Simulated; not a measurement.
# LiCl: Wannier-function calculation

System: LiCl (P6₃mc, 4 atoms in the cell).
Method: maximally localised Wannier functions of PBE bands, plane waves, PAW, no spin polarisation.

The structure was built on a prototype by a generator. The geometry comes from this level: r2SCAN. It belongs to a series of runs on one base structure; here: anion s p. Figures and captions count atoms from 1; the log counts them from 0 in places.

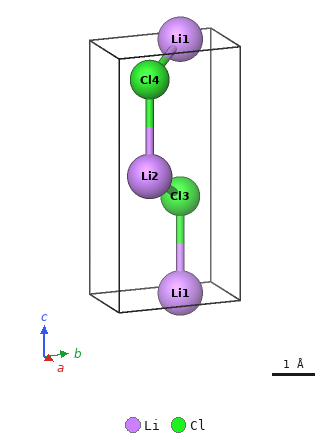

Fig. 1: The structure (ball-and-stick view of the cell of the calculation, seen slightly off an axis; atoms are numbered from 1 in the order of the input). An atom can appear more than once, as a periodic image. Near neighbours in the periodic cell (some may lie outside the picture): Li has 4 Cl at 2.37 Å; Cl has 4 Li at 2.37 Å.

The input:
```yaml
crystal:
  lattice:
    - [3.8941840841, 0.0, 0.0]
    - [-1.9470920421, 3.3724623438, 0.0]
    - [0.0, 0.0, 6.2244574211]
  atoms:
    - { symbol: Li, position: [0.3333333333, 0.6666666667, -0.0031270717] }
    - { symbol: Li, position: [0.6666666667, 0.3333333333, 0.4968729283] }
    - { symbol: Cl, position: [0.3333333333, 0.6666666667, 0.3781270717] }
    - { symbol: Cl, position: [0.6666666667, 0.3333333333, 0.8781270717] }
kpoints:
  mp_grid: { grid: [6, 6, 4] }
  band_path:
    path:
      - [[0.0, 0.0, 0.0], [0.5, -1.584377621222e-17, -1.687887216412e-18], [0.3333333333333, 0.3333333333333, -1.233350741154e-18], [0.0, 0.0, 0.0], [-2.642065042923e-35, 4.249591068333e-35, 0.5], [0.5, -1.57104384695e-17, 0.5], [0.3333333333333, 0.3333333333333, 0.5], [-2.642065042923e-35, 4.249591068333e-35, 0.5]]
      - [[0.5, -1.57104384695e-17, 0.5], [0.5, -1.584377621222e-17, -1.687887216412e-18]]
      - [[0.3333333333333, 0.3333333333333, 0.5], [0.3333333333333, 0.3333333333333, -1.233350741154e-18]]
    npoints: 10
hamiltonian:
  xc: pbe
scf:
  occupations: { method: fixed }
  n_extra_bands: 6
output:
  forces: false
  stress: false
  eigenvalues: true
  wannier:
    kmesh: [6, 6, 2]
    projections: [{ species: Cl, l: s, shell: 3 }, { species: Cl, l: p, shell: 3 }]
    minimise: true
    write_hr: true
    conv_tol: 1.0e-08
    max_iter: 3000
  write_density: true
  write_potential: true
  elf: true
  volumetric_format: npy
```

File wannier.win:
```
! dft wannier90 interface
! projections by site (counted from 0) and shell: 2 3S, 3 3S, 2 3P, 3 3P
! states of the run's bands (counted from 1): 3-10
! their least projectability: 0.9840
num_bands = 8
num_wann  = 8
num_iter  = 2000
conv_tol = 1e-8
conv_window = 5
guiding_centres = true
shell_list = 2 1
write_hr = true

begin unit_cell_cart
Ang
       3.8941840840748063    2.886750359975972e-11                      0.0
      -1.9470920420624032        3.372462343807385                      0.0
                      0.0                      0.0             6.2244574211
end unit_cell_cart

begin atoms_frac
Li        0.3333333333333333       0.6666666666666666            -0.0031270717
Li        0.6666666666666666       0.3333333333333333             0.4968729283
Cl        0.3333333333333333       0.6666666666666666             0.3781270717
Cl        0.6666666666666666       0.3333333333333333             0.8781270717
end atoms_frac

mp_grid = 6 6 2
```

Run on 4 threads of Arm Neoverse V1, 24 GiB of memory available, shared host.

Launch command:
```bash
dft run input.yaml --threads 4 --pin off --max-ram 3686MiB --backend cpu --events-out ev --progress --plain --runs-dir out
```

The program's output:
```
scf.n_extra_bands = 6 over 10 filled bands (N_el = 20.0): the run solves 16 bands
Engine: dft, aarch64-unknown-linux-gnu
Pseudopotentials: kind: paw
Pseudopotential: Li, paw, valence charge 3, recommended cutoff 420 eV (normal), Li.paw
Pseudopotential: Cl, paw, valence charge 7, recommended cutoff 420 eV (normal), Cl.paw
Functional definition: PBE
  parameter kappa = 0.804
  parameter beta = 0.06672455060314922
  exchange = pbe_x(kappa = kappa, mu = beta*pi^2/3)
  correlation = pbe_c(beta = beta)
Crystal: 4 atoms, lattice volume = 81.746 Å³
Basis set: ecut = 420 eV, 1617 PW (Γ)
Bands: 16, of which v1, the nominal top of the filled ones, is band 10 counted from 1 (9 counted from 0)
Symmetry: 12 space group operations
Space group: P63mc (ITA 186), of the structure as read, at distance tolerance 4.3e-5 Å
k-points: 21 of 144 (time reversal used)
Non-local potential: Li, projectors of the file, l = 0: 3, l = 1: 2, l = 2: 1
Non-local potential: Cl, projectors of the file, l = 0: 2, l = 1: 2, l = 2: 2
PAW form: soft (Blöchl's): semilocal exchange-correlation on the pseudo side does not see the compensation charge
PAW one-centre angular grid: Li, 110 points (default); XC on 64 Gauss nodes
PAW one-centre angular grid: Cl, 110 points (default); XC on 64 Gauss nodes
Initial density: superposition of atomic densities (neutral atoms: chi_scale 0, normalization atom), corrected by the library's trained network
Initial wavefunctions: pseudopotential atomic-orbital guess
Functional: x = pbe(κ = 0.804, μ = 0.2195149727645171), c = pbe(β = 0.06672455060314922)
SCF iter   1: F=—  HF=-2575.767184 eV  |F-HF|=—  |Δ(HF+E_count)|=         —  Δρ=3.38e-4  dr2=6.50e-5  ethr=1.77e-3  ⟨swp⟩=4.2  Hψ=1554  notcnv=0  defer=77
preconditioner: auto → Resta (q_TF=auto, 2.158 Å⁻¹)  ε∞=2.5  [insulator: Δε(μ)=6.026 eV  Ē_g=13.365 eV  n_scr=22 (ndim 8)  ℏωp=16.4 eV  f_vac=0.045  ε∞_Penn≈2.5]
SCF iter   2: F=—  HF=-2575.766632 eV  |F-HF|=—  |Δ(HF+E_count)|=   5.52e-4  Δρ=2.33e-4  dr2=6.02e-5  ethr=3.25e-7  ⟨swp⟩=2.5  Hψ=762  notcnv=0  defer=83
SCF iter   3: F=—  HF=-2575.766617 eV  |F-HF|=—  |Δ(HF+E_count)|=   1.52e-5  Δρ=1.27e-4  dr2=1.84e-5  ethr=3.01e-7  ⟨swp⟩=2.0  Hψ=434  notcnv=0  defer=83
SCF iter   4: F=—  HF=-2575.766624 eV  |F-HF|=—  |Δ(HF+E_count)|=   7.28e-6  Δρ=4.73e-5  dr2=1.64e-6  ethr=9.19e-8  ⟨swp⟩=2.0  Hψ=468  notcnv=0  defer=84
SCF iter   5: F=—  HF=-2575.766628 eV  |F-HF|=—  |Δ(HF+E_count)|=   3.47e-6  Δρ=2.90e-5  dr2=7.26e-7  ethr=8.20e-9  ⟨swp⟩=2.0  Hψ=442  notcnv=0  defer=84
SCF iter   6: F=-2575.766628 eV  HF=-2575.766628 eV  |F-HF|=2.65e-8  |Δ(HF+E_count)|=   2.12e-7  Δρ=6.49e-6  dr2=3.72e-8  ethr=5.00e-10  ⟨swp⟩=6.4  Hψ=1703  notcnv=0
SCF 1 converged in 6 iterations: F = -2575.766628 eV  dr2 = 3.72e-8
  greatest PAW one-centre occupation: 1.000 electrons in one spin orbital (limit 2), on the Li atom at site 1 (counted from 0), in its partial waves of l = 0
```

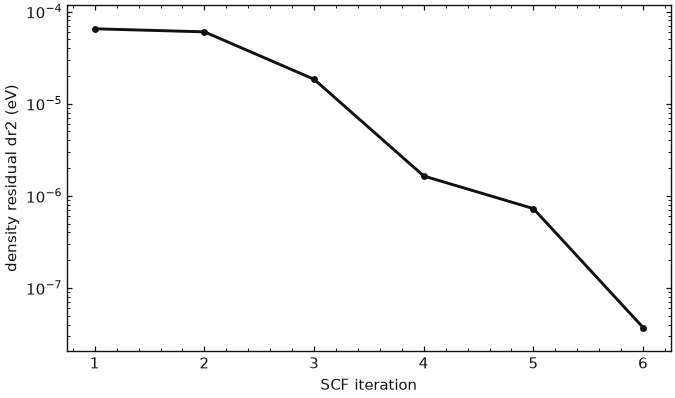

Fig. 2: Convergence of the self-consistent field: density residual dr2 against the SCF iteration. The residual falls at every step.

```
NSCF: frozen V_eff on 93 k-points
NSCF: frozen V_eff on 17 k-points
the Wannier pass solved 17 of the 72 points of its mesh, and has the states at the others by symmetry: states obtained by the crystal's operations at points that were solved too leave a residual of 2.33e-13 eV (read by the count's bands and the next), within 6.67e-6 eV
SCF converged after 6 iterations
Free energy (F): -2575.766628 eV
Harris-Foulkes:  -2575.766628 eV  (|F-HF|=2.65e-8)
Internal energy: -2575.766628 eV  (E = F + TS)
E sigma→0 (E₀):  -2575.766628 eV
Fermi energy:    -0.163199 eV
--- Per-component energies (eV) ---
  E_band       = -236.236636
  E_kinetic    = 367.802804
  E_local      = -794.728275  (includes V_loc(G=0)·N_el)
  E_nonlocal   = -9.296293
  E_hartree    = 246.511954
  E_xc         = -237.112796
  E_vxc        = -273.460528  (∫ρ·V_xc dr)
  E_paw        = -1360.996745  (= ΣΔE_a)
  E_vpaw       = -19.574724  (= ΣTr[D̂ρ^β])
  E_aug_tail   = 0.000208  (compensation charges beyond the density's cutoff)
  E_ewald      = -787.947485
  E_smearing   = -0.000000  (= −TS)
  E_closure    = 0.000000  (closes the sum)
  Σ components = -2575.766628   (vs F -2575.766628, Δ=0.00e0)
--- Band table (eV; the first three rows and the last of 21) ---
  k-point 0: bands = ["-43.0405", "-43.0389", "-12.9610", "-12.6373", "-2.2776", "-0.5819", "-0.5819", "-0.2465", "-0.2465", "-0.1632", "5.8569", "8.0568", "9.7373", "9.7373", "10.2516", "10.6749"]
  k-point 1: bands = ["-43.0403", "-43.0391", "-12.9167", "-12.6881", "-2.0167", "-0.5443", "-0.5345", "-0.5345", "-0.2973", "-0.2973", "6.2816", "7.8509", "9.7475", "9.7475", "10.1193", "10.3857"]
  k-point 2: bands = ["-43.0397", "-43.0397", "-12.8057", "-12.8057", "-1.3357", "-1.3357", "-0.4177", "-0.4177", "-0.4177", "-0.4177", "7.1690", "7.1690", "9.9465", "9.9465", "9.9465", "9.9465"]
  k-point 20: bands = ["-43.0387", "-43.0387", "-12.5991", "-12.5991", "-1.7154", "-1.7154", "-1.6229", "-1.6229", "-0.5892", "-0.5892", "8.5242", "8.5242", "8.7230", "8.7230", "11.5013", "11.5013"]
Wannier search: line search 1 of at most 3000: gauge-dependent spread (as the search counts it) 3.0526788 Å², largest recent change 3.0e-2 Å² and fall left 2.6e-4 Å² against conv_tol 1.0e-8 Å², 0 stops escaped
```

File rho_z.tsv:
```
# z_ang	rho[e/angstrom^3]
# format = dft-planar-average/11
# lattice	3.894184084	0.000000000	0.000000000
# lattice	-1.947092042	3.372462344	0.000000000
# lattice	0.000000000	0.000000000	6.224457421
# sites	4
# site	3	-0.000000000	2.248308229	-0.019464325
# site	3	1.947092042	1.124154115	3.092764386
# site	17	-0.000000000	2.248308229	2.353635858
# site	17	1.947092042	1.124154115	5.465864568
0.000000	4.417767e-1
0.138321	3.359360e-1
0.276643	2.048175e-1
0.414964	1.047246e-1
0.553285	5.635956e-2
0.691606	4.079185e-2
0.829928	3.761199e-2
0.968249	4.168889e-2
1.106570	5.290623e-2
1.244891	7.250637e-2
1.383213	1.030152e-1
1.521534	1.471942e-1
1.659855	2.059836e-1
1.798177	2.723515e-1
1.936498	3.285140e-1
2.074819	3.599908e-1
2.213140	3.707444e-1
2.351462	3.765397e-1
2.489783	3.868421e-1
2.628104	4.068536e-1
2.766426	4.417539e-1
2.904747	4.760317e-1
3.043068	4.703116e-1
3.181389	3.956160e-1
3.319711	2.696683e-1
3.458032	1.483934e-1
3.596353	7.472154e-2
3.734674	4.614547e-2
3.872996	3.822700e-2
4.011317	3.877107e-2
4.149638	4.636987e-2
4.287960	6.151672e-2
4.426281	8.621916e-2
4.564602	1.232465e-1
4.702923	1.749182e-1
4.841245	2.391609e-1
4.979566	3.029427e-1
5.117887	3.475716e-1
5.256208	3.670082e-1
5.394530	3.734032e-1
5.532851	3.808850e-1
5.671172	3.951344e-1
5.809494	4.226724e-1
5.947815	4.611437e-1
6.086136	4.807677e-1
```

File v_z.tsv:
```
# z_ang	v_es[eV]	v_tot[eV]
# format = dft-planar-average/11
# xc	pbe
# density_cutoff_ev	1680
# datasets	Li=:simpson_from_first_knot:soft	Cl=:simpson_from_first_knot:soft
# lattice	3.894184084	0.000000000	0.000000000
# lattice	-1.947092042	3.372462344	0.000000000
# lattice	0.000000000	0.000000000	6.224457421
# sites	4
# site	3	-0.000000000	2.248308229	-0.019464325
# site	3	1.947092042	1.124154115	3.092764386
# site	17	-0.000000000	2.248308229	2.353635858
# site	17	1.947092042	1.124154115	5.465864568
0.000000	-3.799452e-2	-8.620824e0
0.138321	1.165238e0	-6.650490e0
0.276643	2.240641e0	-4.705594e0
0.414964	3.284199e0	-2.805418e0
0.553285	4.252772e0	-1.110608e0
0.691606	5.033891e0	9.550806e-2
0.829928	5.515087e0	7.010838e-1
0.968249	5.829960e0	9.075623e-1
1.106570	6.018624e0	7.770855e-1
1.244891	6.019603e0	2.980429e-1
1.383213	5.768827e0	-5.452036e-1
1.521534	5.110563e0	-1.843225e0
1.659855	3.835312e0	-3.809258e0
1.798177	2.115663e0	-6.199598e0
1.936498	3.489888e-1	-8.571597e0
2.074819	-1.177029e0	-1.059497e1
2.213140	-2.303063e0	-1.209356e1
2.351462	-2.976714e0	-1.300347e1
2.489783	-3.324614e0	-1.340660e1
2.628104	-3.313682e0	-1.331208e1
2.766426	-2.846480e0	-1.264116e1
2.904747	-1.928062e0	-1.137641e1
3.043068	-6.910003e-1	-9.604259e0
3.181389	5.865486e-1	-7.630182e0
3.319711	1.709241e0	-5.677656e0
3.458032	2.767953e0	-3.742070e0
3.596353	3.781544e0	-1.917711e0
3.734674	4.679117e0	-4.279804e-1
3.872996	5.306708e0	4.611065e-1
4.011317	5.685563e0	8.463624e-1
4.149638	5.943883e0	8.844162e-1
4.287960	6.046416e0	5.833480e-1
4.426281	5.930873e0	-7.860905e-2
4.564602	5.507925e0	-1.119874e0
4.702923	4.550401e0	-2.744856e0
4.841245	3.005831e0	-4.981575e0
4.979566	1.215993e0	-7.411294e0
5.117887	-4.553426e-1	-9.641608e0
5.256208	-1.798292e0	-1.141635e1
5.394530	-2.689581e0	-1.261991e1
5.532851	-3.187164e0	-1.326248e1
5.671172	-3.372817e0	-1.342799e1
5.809494	-3.138763e0	-1.305055e1
5.947815	-2.439371e0	-1.208242e1
6.086136	-1.334450e0	-1.053871e1
```

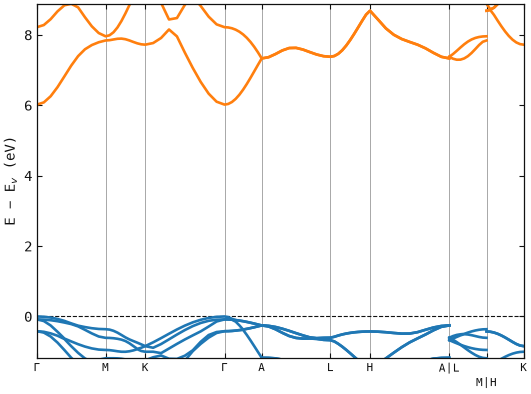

Fig. 3: Band structure along Γ–M–K–Γ–A–L–H–A|L–M|H–K, with energies from the valence-band top. There is a gap of 6.02 eV on this path, direct, at Γ.

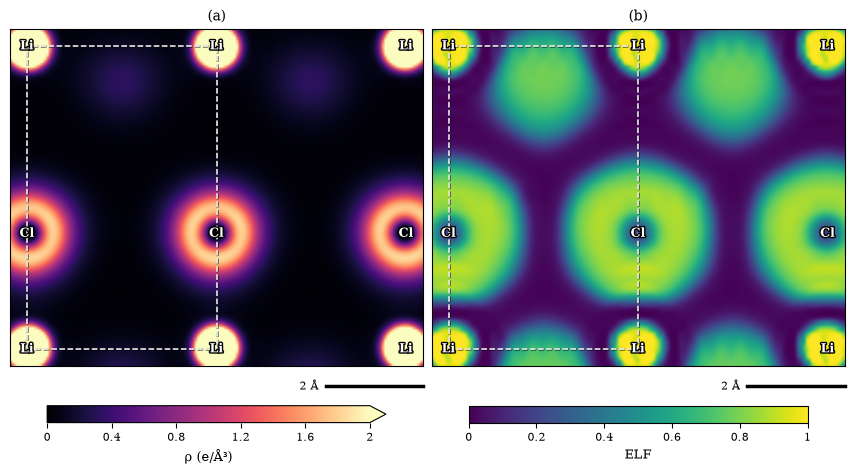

Fig. 4: (a) valence charge density (pseudo); (b) electron localisation function on the (010) plane of the conventional cell. Li–Cl (2.37 Å): ρ at the midpoint is about 0.32 e/Å³; the ELF is about 0.85 at the midpoint. Away from the nuclei the density in this plane falls to 0.02 e/Å³ at its lowest. The strong features right at Li lie inside the PAW spheres (semicore, d or f shells) and say nothing about bonding. Core electrons are frozen (PAW), so the fields are smoothed inside the atomic spheres.

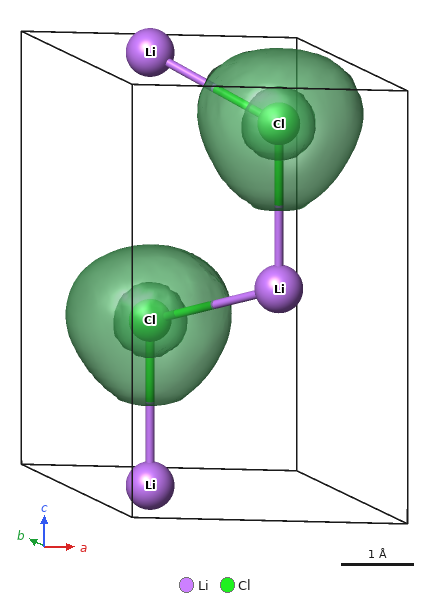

Fig. 5: Isosurface of the ELF at 0.8 (green), seen slightly off an axis. Only the valence region is drawn (cores and ρ < 0.01 e/Å³ removed). Sticks mark near contacts. The outline is the cell set on symmetry axes. Along the contacts the grid gives the following. Li–Cl (2.37 Å): the ELF is about 0.85 at the midpoint.

Summary:

| quantity | value |
| --- | --- |
| outcome | converged |
| space group (tolerance 0.01 Å) | P6₃mc (186) |
| electrons treated | 20 |
| free energy | −2575.7666 eV |
| total spread of the Wannier functions | 7.659 Å² |
| Fermi energy | −0.163 eV |
| gap on the k-point mesh | 6.02 eV |
| wall time | 2.8 s (CPU time 10 s) |
| peak memory | 0.34 GiB |
